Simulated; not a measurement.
# Formation energy of Ag_Si in SiC

Ag on a Si site (Ag_Si) in SiC (F4̄3m), in a supercell of 54 atoms. The total energies were computed with r²SCAN. Formation energies are given with chemical potentials of the pure elements. For Si that is the Si-rich limit. Other conditions shift all charge states alike, by an amount that depends on the compounds of Ag too. Each straight piece belongs to one charge state, whose charge is the slope; dots mark the transition levels.

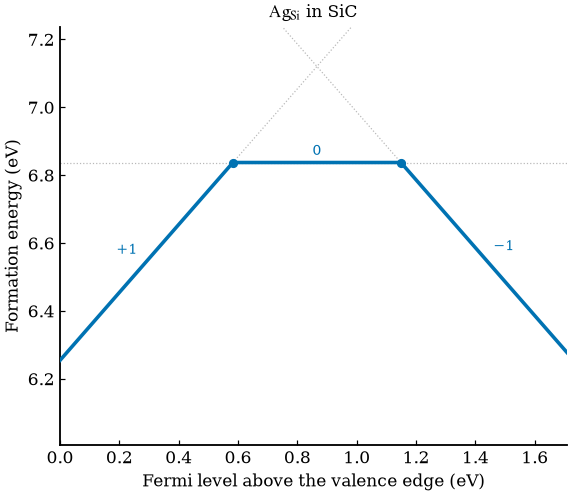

As the Fermi level rises through the gap, the lowest state goes +1 → 0 → −1. The transition levels are ε(+1/0) = 0.58 eV and ε(0/−1) = 1.15 eV, counted from the valence edge.

Charge states from +1 to −1 were run. The corrections for finite cell size reach 0.42 eV. The gap is 1.71 eV in r²SCAN, as a rule still less than the measured one. Ag is taken from the pure element. If one of its compounds is more stable under these conditions, the defect costs more, by the same amount in every charge state.

Measured cost of this study's runs, whether or not they are used above, all on 4 threads of Arm Neoverse V2, shared host:

| run | level | formula | atoms | charge | k-mesh | cutoff | runs | wall time |
| --- | --- | --- | --- | --- | --- | --- | --- | --- |
| relaxation of atoms | r2SCAN | Si26AgC27 | 54 | -1 | 2×2×2 | 500 eV | 1 | 3.2 min |
| relaxation of atoms | r2SCAN, spin-polarised | Si26AgC27 | 54 | 0 | 2×2×2 | 500 eV | 1 | 6.6 min |
| relaxation of atoms | r2SCAN | Si26AgC27 | 54 | +1 | 2×2×2 | 500 eV | 1 | 2 min |
| relaxation of atoms | r2SCAN, spin-polarised | Si26AgC27 | 54 | -1 | 2×2×2 | 500 eV | 1 | 4.5 min |
| relaxation of atoms | r2SCAN, spin-polarised | Si26AgC27 | 54 | +1 | 2×2×2 | 500 eV | 1 | 5.2 min |
| relaxation of atoms | r2SCAN | SiC | 2 | 0 | 6×6×6 | 500 eV | 1 | 0.96 s |
| SCF, from a saved state | r2SCAN | Si26AgC27 | 54 | -1 | 2×2×2 | 500 eV | 1 | 23 s |
| SCF, from a saved state | r2SCAN, spin-polarised | Si26AgC27 | 54 | 0 | 2×2×2 | 500 eV | 4 | 89 to 98 s each |
| SCF and fields at the nuclei, from a saved state | r2SCAN, spin-polarised | Si26AgC27 | 54 | 0 | 2×2×2 | 500 eV | 1 | 51 s |
| SCF, from a saved state | r2SCAN | Si26AgC27 | 54 | +1 | 2×2×2 | 500 eV | 1 | 22 s |
| SCF and fields at the nuclei, from a saved state | r2SCAN, spin-polarised | Si26AgC27 | 54 | -1 | 2×2×2 | 500 eV | 1 | 50 s |
| SCF and fields at the nuclei, from a saved state | r2SCAN, spin-polarised | Si26AgC27 | 54 | +1 | 2×2×2 | 500 eV | 1 | 45 s |
| SCF and bands | r2SCAN | SiC | 2 | 0 | 6×6×6 | 500 eV | 1 | 1.6 s |
| place-levels (post-processing) | r2SCAN | Si26AgC27 | 54 | 0 | – | – | 1 | 0.45 s |

Each time is that of one step. Some steps read the files of earlier runs, which need not all be listed here.
